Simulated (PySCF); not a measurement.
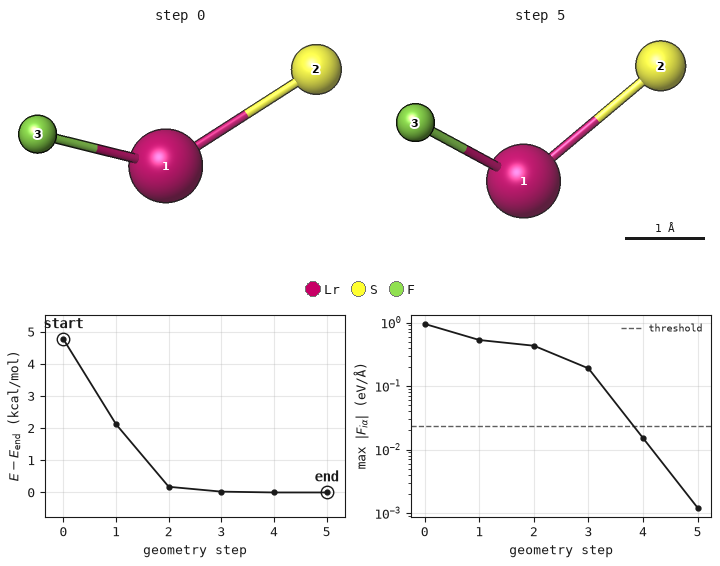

First and last geometry of a relaxation of LrSF, with the history of the run. The picture is a ball-and-stick view, seen at a tilt.

These are results of RKS PBE0, Lr Stuttgart RSC 1997 with ECP60, S def2-SVP, F def2-SVP; non-relativistic Hamiltonian with scalar-relativistic core potentials; density fitting (PySCF), not measurements.

Input
```
mol = gto.M(atom='''
Lr    -0.10368     0.00000    -0.14847
S      2.02822     0.00000     0.80563
F     -1.98288     0.00000     0.69253''',
    basis={'Lr': 'Stuttgart RSC 1997', 'S': 'def2-SVP', 'F': 'def2-SVP'},
    ecp={'Lr': 'Stuttgart RSC 1997'},
    charge=0, spin=0)
mf = dft.RKS(mol, xc='PBE0')
mf.grids.atom_grid = (50, 194)  # f atoms: at least (60, 302), unpruned
mf = mf.density_fit()  # Lr AutoAux, S def2-universal-JKFIT, F def2-universal-JKFIT
mf.conv_tol = 1e-08; mf.max_cycle = 55
mf.kernel(dm0)
# quasi-Newton relaxation in Cartesian coordinates to a largest gradient under 0.00045 Eh/bohr, steps kept in the point group
```

Command:
```bash
OMP_NUM_THREADS=2 python run.py
```

Question: What do the curves and the structures tell?

Answer: It converged. The energy falls by 4.77 kcal/mol in 5 geometry steps. The largest force component goes from 0.95 to 0.0012 eV/Å. The largest move after the best rigid fit is that of F3, 0.28 Å. Largest moves by element: F 0.28 Å, S 0.25 Å, Lr 0.22 Å. Some distances before and after: Lr1–F3 2.059 → 1.985 Å, Lr1–S2 2.336 → 2.304 Å. Among the angles between lasting bonds that change: S2–Lr1–F3 131.8° → 110.5°. The run took 28 s on 2 threads of Arm Neoverse V2, with other jobs on the host, peak memory 0.64 GiB.
